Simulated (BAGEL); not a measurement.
# SnS (SMILES [S][Sn]): Slater exchange/ANO-RCC-VDZP (DKH2, density fitting with AutoAux)

Aim: the energy change on altering one bond length of SnS at Slater exchange/ANO-RCC-VDZP (DKH2, density fitting with AutoAux), from 2 runs. 

The results are computed with BAGEL 1.2.2.

4 further runs of the same task are left out: 2 that didn't finish, 2 set aside as unsound or not needed.

### 1 The system as given

SnS has 2 atoms, charge 0, and is taken as a singlet. SMILES: `[S][Sn]`. Geometry: the measured bond length.

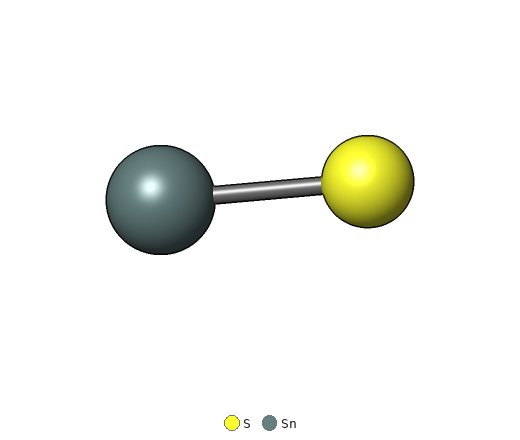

Viewed from a chosen angle; sulfur yellow, tin teal.

### 2 Energy and forces at Slater exchange/ANO-RCC-VDZP (DKH2, density fitting with AutoAux)

The input, calc.json:

```json
{ "bagel": [

{
  "title": "molecule",
  "basis": "ano-rcc-vdzp.json",
  "df_basis": "ano-rcc-vdzp-autoaux.json",
  "angstrom": false,
  "dkh": true,
  "geometry": [
    { "atom": "S", "xyz": [     0.00000000,     0.00000000,     0.00000000 ] },
    { "atom": "Sn", "xyz": [     0.00000000,     0.00000000,     4.17445414 ] }
  ]
},

{
  "title": "force",
  "method": [
    {
      "title": "ks",
      "xc_func": "slater"
    }
  ]
}

]}
```

The basis set ANO-RCC-VDZP is read from a file made from the Basis Set Exchange's data (not shown).

Launch:

```
BAGEL_NUM_THREADS=1 BAGEL calc.json > calc.out
```

Log (excerpt; [...] marks lines left out):

```text
* using 1 threads per process

  ===============================================================
  ===============================================================

  *** Geometry ***

  { "atom" : "S", "xyz" : [      0.000000,      0.000000,      0.000000 ] },
  { "atom" : "Sn", "xyz" : [      0.000000,      0.000000,      4.174454 ] },

  Number of auxiliary basis functions:      754

  Since a DF basis is specified, we compute 2- and 3-index integrals:
    o Being stored without compression. Storage requirement is 0.022 GB

  Number of basis functions:       61
  Number of electrons      :       66

    * METHOD: MOLECULE                             0.73

  The gradients will be computed analytically.

  *** Kohn-Sham DFT ***

    * Removing 1905 points whose weight is below 1.00e-10
    * Grid points: 27907

  === Nuclear Repulsion ===
   191.6418226600

       - DIIS with orbital gradients will be used.

  === KS iteration (slater / ano-rcc-vdzp.json) ===
      0      -6425.72986532          0.16025447           0.03
      1      -6361.24653787          0.22466313           0.03
      2      -6335.15020121          0.12354920           0.02
      3      -6393.22755594          0.24196154           0.02
      4      -6399.82950071          0.29488494           0.02
      5      -6400.54876959          0.30885823           0.02
      6      -6477.29302009          0.28382177           0.02
      7      -6477.96318778          0.27708179           0.02
      8      -6335.65244853          0.13183340           0.02
      9      -6477.49540980          0.28589031           0.02
     10      -6396.37150431          0.23200025           0.02
     11      -6400.21444102          0.30356880           0.02
     12      -6396.38551642          0.23237312           0.02
     13      -6396.49692872          0.23237330           0.02
     14      -6335.68573652          0.13184291           0.02
     15      -6408.17911972          0.41296086           0.02
     16      -6395.89217717          0.22563345           0.02
     17      -6397.43103695          0.24825942           0.02
     18      -6397.26452563          0.24503343           0.02
     19      -6401.80064796          0.33365889           0.02
     20      -6335.45777713          0.12832295           0.03
     21      -6396.98295378          0.24174579           0.02
     22      -6395.21832672          0.22486327           0.02
     23      -6395.43544604          0.22474901           0.02
     24      -6481.56644154          0.21802116           0.02
     25      -6484.36668567          0.21145847           0.02
     26      -6335.81119973          0.13399715           0.02
[... 15 lines of this table left out ...]
     42      -6561.05353185          0.01248666           0.02
     43      -6560.97006973          0.01722331           0.02
     44      -6561.11037108          0.00648089           0.02
     45      -6561.12079150          0.00483282           0.02
     46      -6561.13263327          0.00041242           0.02
     47      -6561.13262725          0.00034683           0.02
     48      -6561.13270593          0.00003566           0.02
     49      -6561.13270660          0.00000418           0.02
     50      -6561.13270661          0.00000185           0.02
     51      -6561.13270661          0.00000027           0.02
     52      -6561.13270661          0.00000017           0.02
     53      -6561.13270661          0.00000007           0.03
     54      -6561.13270661          0.00000000           0.03
    * SCF iteration converged.

    * Permanent dipole moment:
           (   -0.000000,     0.000000,    -1.067422) a.u.

  * Nuclear energy gradient

    o Atom   0
        x         -0.0000000000
        y         -0.0000000000
        z          0.0160829236
    o Atom   1
        x          0.0000000000
        y         -0.0000000000
        z         -0.0160576112
  * Gradient computed with                              5.62

    * METHOD: FORCE                                7.29

  ===============================================================
```

Wall time 8.4 s (1 thread of Intel Xeon Platinum 8488C (Sapphire Rapids), shared host); peak memory 0.27 GiB.

### 3 The distorted shape, same level

The input, calc.json:

```json
{ "bagel": [

{
  "title": "molecule",
  "basis": "ano-rcc-vdzp.json",
  "df_basis": "ano-rcc-vdzp-autoaux.json",
  "angstrom": "false",
  "dkh": "true",
  "geometry": [
    { "atom": "S", "xyz": [     0.00000000,     0.00000000,    -1.04364661 ] },
    { "atom": "Sn", "xyz": [     0.00000000,     0.00000000,     4.17445414 ] }
  ]
},

{
  "title": "force",
  "method": [
    { "title": "ks", "xc_func": "slater" }
  ]
}

]}
```

The basis set ANO-RCC-VDZP is read from a file made from the Basis Set Exchange's data (not shown).

Launch:

```
BAGEL_NUM_THREADS=1 BAGEL calc.json > calc.out
```

Log:

```text
* using 1 threads per process

  ===============================================================
  ===============================================================

  *** Geometry ***

  { "atom" : "S", "xyz" : [      0.000000,      0.000000,     -1.043647 ] },
  { "atom" : "Sn", "xyz" : [      0.000000,      0.000000,      4.174454 ] },

  Number of auxiliary basis functions:      754

  Since a DF basis is specified, we compute 2- and 3-index integrals:
    o Being stored without compression. Storage requirement is 0.022 GB

  Number of basis functions:       61
  Number of electrons      :       66

    * METHOD: MOLECULE                             0.73

  The gradients will be computed analytically.

  *** Kohn-Sham DFT ***

    * Removing 1615 points whose weight is below 1.00e-10
    * Grid points: 28197

  === Nuclear Repulsion ===
   153.3124863486

       - DIIS with orbital gradients will be used.

  === KS iteration (slater / ano-rcc-vdzp.json) ===
      0      -6422.48071268          0.13707326           0.03
      1      -6349.88879290          0.21547282           0.03
      2      -6328.16259192          0.11217200           0.03
      3      -6380.40086138          0.27327517           0.02
      4      -6382.87193447          0.22012145           0.02
      5      -6385.22464125          0.19779983           0.02
      6      -6385.83271796          0.21524247           0.02
      7      -6475.09923463          0.20455493           0.02
      8      -6328.70335982          0.12204904           0.02
      9      -6477.46623364          0.19080517           0.02
     10      -6436.01316212          0.52188864           0.03
     11      -6388.63191170          0.30451884           0.03
     12      -6384.01183936          0.20716942           0.02
     13      -6385.07644324          0.20589825           0.02
     14      -6328.80849134          0.12384866           0.02
     15      -6473.39094106          0.23843548           0.02
     16      -6475.14579160          0.20857916           0.02
     17      -6471.47932215          0.28368377           0.02
     18      -6476.51166013          0.19504929           0.02
     19      -6442.49344514          0.50537071           0.02
     20      -6329.67807298          0.13777914           0.02
     21      -6475.32311145          0.21348112           0.02
     22      -6474.42692561          0.22674649           0.02
     23      -6475.33408306          0.21698973           0.02
     24      -6558.51296716          0.06964397           0.02
     25      -6504.76311775          0.22926488           0.02
     26      -6545.71616481          0.10668553           0.02
     27      -6559.78563528          0.04287454           0.02
     28      -6560.70245139          0.02547894           0.02
     29      -6560.93717001          0.01664609           0.02
     30      -6560.76586638          0.02307849           0.02
     31      -6560.82521658          0.01719936           0.02
     32      -6561.08388554          0.00081640           0.02
     33      -6561.06988590          0.00480398           0.02
     34      -6561.08321554          0.00144182           0.02
     35      -6561.08390236          0.00102626           0.02
     36      -6561.08424659          0.00071211           0.02
     37      -6561.08453473          0.00022813           0.02
     38      -6561.08456676          0.00002907           0.02
     39      -6561.08456712          0.00001086           0.02
     40      -6561.08456717          0.00000741           0.02
     41      -6561.08456721          0.00000074           0.02
     42      -6561.08456721          0.00000021           0.02
     43      -6561.08456721          0.00000027           0.02
     44      -6561.08456721          0.00000009           0.02
     45      -6561.08456721          0.00000002           0.02
     46      -6561.08456721          0.00000000           0.02
    * SCF iteration converged.

    * Permanent dipole moment:
           (    0.000000,     0.000000,    -1.757325) a.u.

  * Nuclear energy gradient

    o Atom   0
        x         -0.0000000000
        y          0.0000000000
        z         -0.0709292953
    o Atom   1
        x          0.0000000000
        y         -0.0000000000
        z          0.0709403605
  * Gradient computed with                              5.53

    * METHOD: FORCE                                7.01

  ===============================================================
```

It took 8.1 s on 1 thread of Intel Xeon Platinum 8488C (Sapphire Rapids), shared host; peak memory 0.27 GiB.

### 4 Outcome

At Slater exchange/ANO-RCC-VDZP (DKH2, density fitting with AutoAux):

| quantity | value |
| --- | --- |
| first shape: total energy | -6561.13271 Eh |
| first shape: dipole moment | 2.71 D |
| first shape: largest force on an atom | 0.827 eV/Å |
| distorted shape: total energy | -6561.08457 Eh |
| distorted shape: dipole moment | 4.47 D |
| distorted shape: largest force on an atom | 3.648 eV/Å |
| energy change with the S1–Sn2 bond stretched from 2.209 to 2.761 Å | 1.310 eV |

With the S1–Sn2 bond stretched from 2.209 to 2.761 Å the energy rises by 1.31 eV (30 kcal/mol). The first shape isn't relaxed at this level, so the change isn't measured from a minimum. The largest force (first shape) is 0.83 eV/Å: the shape isn't a stationary point for this species at this level.
